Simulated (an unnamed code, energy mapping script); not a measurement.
# Spin model of MnH2O2 monolayer from collinear orders, part 3 of 3

Wanted: the magnetic order of MnH2O2 monolayer, its couplings and an estimate of its ordering temperature, by PBE+U (4 eV).

PBE with U = 4 eV on Mn d, ortho-atomic projectors; plane waves, U on orthogonalised atomic orbitals unless named otherwise, collinear spin, no spin–orbit coupling.

So far. Step 9 (Run 5 (parallel; cell C, 15 atoms)): The run ends ferromagnetic. For each magnetic atom its energy differs from the parallel run of the first cell by -0.03 meV, an error that one common reference would have brought in. Step 10 (Order 6: uncompensated ++−, cell C of 15 atoms): The run ends ferrimagnetic, 10.39 meV a magnetic atom below the parallel order of its cell.

**11. Order 7: parallel, cell D of 20 atoms**

The parallel order again, as the reference for this cell.

The input, input.yaml:

```yaml
crystal:
  lattice:
    - [3.250000253, 0.0, 0.0]
    - [-6.500000504, 11.258331124, 0.0]
    - [0.0, 0.0, 18.99616]
  atoms:
    - { symbol: Mn, position: [0.0, 0.0, 0.5], spin: 4.5 }
    - { symbol: Mn, position: [0.0, 0.25, 0.5], spin: 4.5 }
    - { symbol: Mn, position: [0.0, 0.5, 0.5], spin: 4.5 }
    - { symbol: Mn, position: [0.0, 0.75, 0.5], spin: 4.5 }
    - { symbol: O, position: [0.666666667, 0.083333333, 0.553299] }
    - { symbol: O, position: [0.666666667, 0.333333333, 0.553299] }
    - { symbol: O, position: [0.666666667, 0.583333333, 0.553299] }
    - { symbol: O, position: [0.666666667, 0.833333333, 0.553299] }
    - { symbol: O, position: [0.333333333, 0.166666667, 0.446701] }
    - { symbol: O, position: [0.333333333, 0.416666667, 0.446701] }
    - { symbol: O, position: [0.333333333, 0.666666667, 0.446701] }
    - { symbol: O, position: [0.333333333, 0.916666667, 0.446701] }
    - { symbol: H, position: [0.333333333, 0.166666667, 0.394817] }
    - { symbol: H, position: [0.333333333, 0.416666667, 0.394817] }
    - { symbol: H, position: [0.333333333, 0.666666667, 0.394817] }
    - { symbol: H, position: [0.333333333, 0.916666667, 0.394817] }
    - { symbol: H, position: [0.666666667, 0.083333333, 0.605183] }
    - { symbol: H, position: [0.666666667, 0.333333333, 0.605183] }
    - { symbol: H, position: [0.666666667, 0.583333333, 0.605183] }
    - { symbol: H, position: [0.666666667, 0.833333333, 0.605183] }
magnetization:
  spin_polarized: true
kpoints:
  mp_grid: { grid: [10, 5, 1] }
hamiltonian:
  xc: pbe
  hubbard:
    sites:
      - { species: Mn, l: d, u_eff: 4.0 }
      - { site: 0, l: d, u_eff: 4.0, starting_ns: [{ spin: up, occupation_matrix: mn1_major }, { spin: down, occupation_matrix: mn1_minor }] }
      - { site: 1, l: d, u_eff: 4.0, starting_ns: [{ spin: up, occupation_matrix: mn1_major }, { spin: down, occupation_matrix: mn1_minor }] }
      - { site: 2, l: d, u_eff: 4.0, starting_ns: [{ spin: up, occupation_matrix: mn1_major }, { spin: down, occupation_matrix: mn1_minor }] }
      - { site: 3, l: d, u_eff: 4.0, starting_ns: [{ spin: up, occupation_matrix: mn1_major }, { spin: down, occupation_matrix: mn1_minor }] }
    projectors: ortho-atomic
    occupation_matrices:
      mn1_major:
        matrix:
          - [0.996, 0.0, 0.0, 0.0, 0.0]
          - [0.0, 0.996, 0.0, 0.0, 0.004]
          - [0.0, 0.0, 0.996, 0.004, 0.0]
          - [0.0, 0.0, 0.004, 0.993, 0.0]
          - [0.0, 0.004, 0.0, 0.0, 0.993]
      mn1_minor:
        matrix:
          - [0.014, 0.0, 0.0, 0.0, 0.0]
          - [0.0, 0.074, 0.0, 0.0, -0.038]
          - [0.0, 0.0, 0.074, -0.038, 0.0]
          - [0.0, 0.0, -0.038, 0.058, 0.0]
          - [0.0, -0.038, 0.0, 0.0, 0.058]
scf:
  occupations: { method: fermi_dirac, width: 0.05 }
output:
  eigenvalues: true
```

Launch:

```sh
$ dft run input.yaml --threads 4 --pin off --max-ram 8192MiB --backend cpu --events-out ev --progress --plain --runs-dir out
```

Numbers of over 12 decimals in the logs are rounded to 6 here.

Output:

```text
[...]
Crystal: 20 atoms, lattice volume = 695.061 Å³
Basis set: ecut = 420 eV, 13665 PW (Γ)
Bands: 87, of which v1, the nominal top of the filled ones, is band 58 counted from 1 (57 counted from 0)
Symmetry: 16 space group operations
[...]
k-points: 18 of 50
[...]
Starting moments: Σ|m| = 18 μB on 4 of 20 sites
[...]
k-point 1 ↑: bands = [... 54 lower, -2.6919, -2.6619, -2.6265, -2.6202, -2.5159, -2.4156, -1.4129, -1.2536, ... 25 higher]
  k-point 2 ↑: bands = [... 54 lower, -2.6623, -2.6612, -2.6605, -2.6371, -2.5616, -2.4666, -1.4074, -1.3654, ... 25 higher]
  k-point 17 ↓: bands = [... 54 lower, 4.5914, 4.5914, 4.6112, 4.6112, 4.6873, 4.6873, 5.0123, 5.0123, ... 25 higher]
Occupation matrices written to <dir>
[key lines of the parts left out:]
SCF converged after 12 iterations
Magnetization: 20.0000 μB (68.0000 up, 48.0000 down)
Free energy (F): -20260.425223 eV
Fermi energy:    0.484944 eV
```

It took 67 s on 4 threads of Arm Neoverse V1, shared host; peak memory 2.8 GiB.

The run ends ferromagnetic. For each magnetic atom its energy differs from the parallel run of the first cell by -0.03 meV, an error that one common reference would have brought in.

**12. Compensated ++−− start in cell D (20 atoms)**

This order reverses 2 of the 6 neighbours at 3.25 Å, 4 of the 6 neighbours at 5.63 Å and 4 of the 6 neighbours at 6.50 Å, counted for an average magnetic atom.

input.yaml: that of step 11 with these lines changed.

```diff
@@ -8,4 +8,4 @@
     - { symbol: Mn, position: [0.0, 0.25, 0.5], spin: 4.5 }
-    - { symbol: Mn, position: [0.0, 0.5, 0.5], spin: 4.5 }
-    - { symbol: Mn, position: [0.0, 0.75, 0.5], spin: 4.5 }
+    - { symbol: Mn, position: [0.0, 0.5, 0.5], spin: -4.5 }
+    - { symbol: Mn, position: [0.0, 0.75, 0.5], spin: -4.5 }
     - { symbol: O, position: [0.666666667, 0.083333333, 0.553299] }
@@ -37,4 +37,4 @@
       - { site: 1, l: d, u_eff: 4.0, starting_ns: [{ spin: up, occupation_matrix: mn1_major }, { spin: down, occupation_matrix: mn1_minor }] }
-      - { site: 2, l: d, u_eff: 4.0, starting_ns: [{ spin: up, occupation_matrix: mn1_major }, { spin: down, occupation_matrix: mn1_minor }] }
-      - { site: 3, l: d, u_eff: 4.0, starting_ns: [{ spin: up, occupation_matrix: mn1_major }, { spin: down, occupation_matrix: mn1_minor }] }
+      - { site: 2, l: d, u_eff: 4.0, starting_ns: [{ spin: up, occupation_matrix: mn1_minor }, { spin: down, occupation_matrix: mn1_major }] }
+      - { site: 3, l: d, u_eff: 4.0, starting_ns: [{ spin: up, occupation_matrix: mn1_minor }, { spin: down, occupation_matrix: mn1_major }] }
     projectors: ortho-atomic
```

Output:

```text
[...]
Crystal: 20 atoms, lattice volume = 695.061 Å³
Basis set: ecut = 420 eV, 13665 PW (Γ)
Bands: 87, of which v1, the nominal top of the filled ones, is band 58 counted from 1 (57 counted from 0)
Symmetry: 4 space group operations
[...]
k-points: 18 of 50
[...]
Starting moments: Σ|m| = 18 μB on 4 of 20 sites
[...]
k-point 1 ↑: bands = [... 54 lower, -1.2088, -0.4477, -0.1177, -0.0386, 0.9774, 1.4403, 1.8213, 2.0842, ... 25 higher]
  k-point 2 ↑: bands = [... 54 lower, -1.1988, -0.4540, -0.1192, -0.0375, 1.1643, 1.4632, 1.5628, 1.8037, ... 25 higher]
  k-point 17 ↓: bands = [... 54 lower, -1.1506, -1.1506, -0.4023, -0.4023, 4.1856, 4.1856, 4.4336, 4.4336, ... 25 higher]
Occupation matrices written to <dir>
[key lines of the parts left out:]
SCF converged after 12 iterations
Magnetization: 0.0000 μB (58.0000 up, 58.0000 down)
Free energy (F): -20260.450148 eV
Fermi energy:    0.470322 eV
```

The job ended after 35 s (4 threads; peak memory 2.8 GiB).

The run ends antiferromagnetic, 6.24 meV a magnetic atom below the parallel order of its cell.

**13. Uncompensated +++− start in cell D (20 atoms)**

This order reverses 2 of the 6 neighbours at 3.25 Å, 3 of the 6 neighbours at 5.63 Å and 2 of the 6 neighbours at 6.50 Å, counted for an average magnetic atom.

input.yaml: that of step 12 with these lines changed.

```diff
@@ -8,3 +8,3 @@
     - { symbol: Mn, position: [0.0, 0.25, 0.5], spin: 4.5 }
-    - { symbol: Mn, position: [0.0, 0.5, 0.5], spin: -4.5 }
+    - { symbol: Mn, position: [0.0, 0.5, 0.5], spin: 4.5 }
     - { symbol: Mn, position: [0.0, 0.75, 0.5], spin: -4.5 }
@@ -37,3 +37,3 @@
       - { site: 1, l: d, u_eff: 4.0, starting_ns: [{ spin: up, occupation_matrix: mn1_major }, { spin: down, occupation_matrix: mn1_minor }] }
-      - { site: 2, l: d, u_eff: 4.0, starting_ns: [{ spin: up, occupation_matrix: mn1_minor }, { spin: down, occupation_matrix: mn1_major }] }
+      - { site: 2, l: d, u_eff: 4.0, starting_ns: [{ spin: up, occupation_matrix: mn1_major }, { spin: down, occupation_matrix: mn1_minor }] }
       - { site: 3, l: d, u_eff: 4.0, starting_ns: [{ spin: up, occupation_matrix: mn1_minor }, { spin: down, occupation_matrix: mn1_major }] }
```

Output:

```text
[...]
Crystal: 20 atoms, lattice volume = 695.061 Å³
Basis set: ecut = 420 eV, 13665 PW (Γ)
Bands: 87, of which v1, the nominal top of the filled ones, is band 58 counted from 1 (57 counted from 0)
Symmetry: 4 space group operations
[...]
k-points: 18 of 50
[...]
Starting moments: Σ|m| = 18 μB on 4 of 20 sites
[...]
k-point 1 ↑: bands = [... 54 lower, -2.5952, -2.5858, -2.3936, -1.3358, -0.9513, -0.2365, -0.1135, -0.0974, ... 25 higher]
  k-point 2 ↑: bands = [... 54 lower, -2.6054, -2.5052, -2.4308, -1.3785, -0.8302, -0.3182, -0.1164, -0.0992, ... 25 higher]
  k-point 17 ↓: bands = [... 54 lower, 4.1098, 4.3443, 4.3869, 4.4825, 4.4894, 4.5887, 4.6053, 4.6113, ... 25 higher]
Occupation matrices written to <dir>
[key lines of the parts left out:]
SCF converged after 12 iterations
Magnetization: 10.0000 μB (63.0000 up, 53.0000 down)
Free energy (F): -20260.446564 eV
Fermi energy:    0.467154 eV
```

Run time: 71 s. Hardware: 4 threads; peak memory 2.9 GiB.

The run ends ferrimagnetic, 5.34 meV a magnetic atom below the parallel order of its cell.

**14. From energies to couplings**

Each energy difference is a sum of couplings weighted by the pairs that the order reverses. A few near shells are fitted to the differences by least squares. Energies are those extrapolated to zero occupation width, not the free energies F.

The orders that converged (zero: parallel moments in the same cell):

```csv
order,atoms,energy (meV a magnetic atom),moments (μB),moments kept as typed,"opposed neighbours at 3.25, 5.63, 6.50 Å"
parallel in cell A,10,0.00,4.20,yes,"0, 0, 0"
compensated +− in cell A,10,-8.87,4.19,yes,"4, 4, 0"
parallel in cell B,15,0.00,4.20,yes,"0, 0, 0"
uncompensated ++− in cell B,15,-7.10,4.19,yes,"2.67, 4, 2.67"
parallel in cell C,15,0.00,4.20,yes,"0, 0, 0"
uncompensated ++− in cell C,15,-10.39,4.18 to 4.19,yes,"4, 0, 4"
parallel in cell D,20,0.00,4.20,yes,"0, 0, 0"
compensated ++−− in cell D,20,-6.24,4.19,yes,"2, 4, 4"
uncompensated +++− in cell D,20,-5.34,4.19 to 4.20,yes,"2, 3, 2"
```

The Heisenberg fit (each pair counts twice, positive J is ferromagnetic):

```
 pair  distance (Å)  neighbours  J (meV)
Mn–Mn          3.25           6    -1.09
Mn–Mn          5.63           6  -0.0232
Mn–Mn          6.50           6   -0.213
```

Adding the shell at 8.60 Å gives -1.1, -0.022, -0.21 and -0.0032 meV and a mean-field temperature of 29.1 K.

Limits of this fit: couplings between layers, chains or clusters are absent from the fit or under 2 % of the largest, so temperatures below mark short-range order.

In mean field these couplings order at 29.1 K, and give a Curie–Weiss temperature of -61.3 K.

**15. Monte Carlo**

Mean field ignores fluctuations and overstates the ordering temperature, so the model is also sampled. The heat capacity peaks where order sets in.

Classical unit spins with these couplings on 22×14×1 copies of a cell that holds the lowest order (924 spins), heat-bath sweeps, cooled from random directions, 978 sweeps to settle and 2935 measured at each temperature, averaged over 4 runs.

```csv
T (K),heat capacity (k_B a spin)
3.49,1.08
5.96,1.10
9.68,1.38
12.2,2.21
14.6,1.36
18.3,0.87
20.8,0.64
23.3,0.52
25.8,0.45
29.5,0.36
32.0,0.31
```

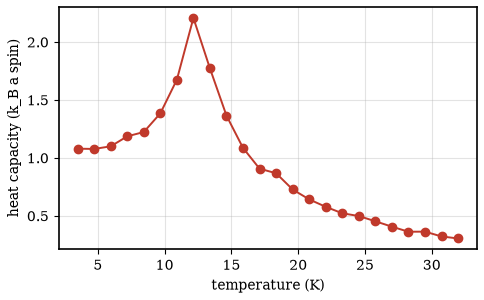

Heat capacity against temperature.

The smoothed heat capacity has a broad peak at 12.2 K. An isotropic layer has no long-range order above 0 K, so no order parameter is shown.

**16. What came out**

```yaml
lowest_order_tried: uncompensated ++− in cell C
largest_fitted_value_mn_mn_at_3p25_a: -1.09 meV
ordering_temperature_mean_field: 29.1 K
heat_capacity_peak_monte_carlo: 12.2 K
```

Of the orders tried, MnH2O2 monolayer prefers the order “uncompensated ++− in cell C” under PBE+U (4 eV), with 4 of 6 neighbours at 3.25 Å, 0 of 6 neighbours at 5.63 Å and 4 of 6 neighbours at 6.50 Å opposed. The model's best pattern is not among the orders that were run. The largest fitted coupling is the Mn–Mn pair at 3.25 Å, antiferromagnetic at -1.1 meV, across a ligand at about 99°. With 5 differences for 3 couplings the fit misses by 0.012 meV at most, a small part of the spread. In the fitted orders moments change by up to 0.31 % against the parallel run of the same cell, so their size stays put. The fitted couplings above 2 % of the largest link the moments within layers only, where isotropic couplings give no order above 0 K. The peak at 12.2 K marks where short-range order sets in on this finite lattice; real ordering needs anisotropy. The Curie–Weiss temperature is 5.0 times the peak temperature in size, a mark of frustration.

[Logs and program files are shortened in this print: banners, set-up blocks, solver, clock and traceback lines can be left out without a mark of their own.]

[Logs are printed without paths, hosts, clocks, repeated set-up lines and the standing remarks that a program may print on its own settings, such as how far it seeks lower states.]

[Hosts, paths, dates, database ids (printed as entryN), source tags and the programs' standing remarks are cut or masked in the printed files.]

[Where a cell is said to come from a database of computed structures, the database is the Materials Project.]
